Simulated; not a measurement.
CH$_{5}$ClSi···NH$_{3}$

The calculation's input:

```
crystal:
  periodic: [false, false, false]
  atoms:
    - {symbol: Si, position_ang: [-0.122719, -0.500463, -0.984865]}
    - {symbol: N, position_ang: [1.514025, 0.574584, 0.948779]}
    - {symbol: H, position_ang: [0.609635, 0.627754, -1.599680]}
    - {symbol: H, position_ang: [0.755484, -1.584312, -0.493727]}
    - {symbol: Cl, position_ang: [-1.083476, -1.385784, -2.628957]}
    - {symbol: H, position_ang: [1.500384, 0.102677, 1.845332]}
    - {symbol: C, position_ang: [-1.527097, -0.027857, 0.145928]}
    - {symbol: H, position_ang: [2.439289, 0.446345, 0.556384]}
    - {symbol: H, position_ang: [1.397490, 1.565792, 1.123795]}
    - {symbol: H, position_ang: [-2.201971, 0.650967, -0.380360]}
    - {symbol: H, position_ang: [-1.183522, 0.452470, 1.061133]}
    - {symbol: H, position_ang: [-2.097620, -0.922273, 0.406239]}
basis:
  gaussian: {orbitals: def2-TZVPP}
hamiltonian: {xc: pbe0, dispersion: d4}
output: {orbitals: {seedname: orbitals}}
```

Command:

```sh
dft run in.yaml --threads 4 --pin off --events-out ev --progress --plain --max-ram 9574MiB
```

The product side of a reaction path; geometry: PBE0-D4/def2-TZVP.

Theory: RKS PBE0-D4/def2-TZVPP.

Predict the electron density and electron localisation function between the atoms.

Answer. Si1···N2 (2.75 Å): the density falls to about 0.13 e/Å³ on the way; the ELF is about 0.15 at the midpoint.
C–Si (1.86 Å): ρ at the midpoint is about 0.98 e/Å³; the ELF peaks at about 0.95 between the atoms; localised, covalent bonding.
Si–Cl (2.10 Å): ρ is about 0.83 e/Å³ halfway; the ELF peaks at about 0.85 between the atoms (a shared but strongly polarised pair).
N–H (1.01 Å): ρ at the midpoint is about 2.9 e/Å³; the ELF climbs to about 1 towards the hydrogen, as it does in any bond to H; an ordinary covalent bond to hydrogen.

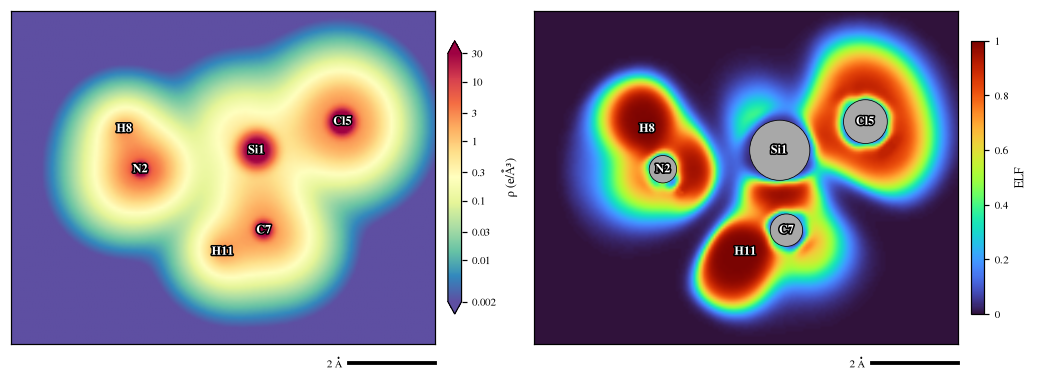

Computed electron density and electron localisation function on the plane of atoms Si1, C7 and H11, in this order. Grey discs cover the atomic cores in the ELF map. 

Cost: a run of the PBE0-D4/def2-TZVPP calculation behind this (12 atoms in its input) took 2.6 s of wall time on 4 threads of Arm Neoverse V2. The host was shared, and the program was a development build.
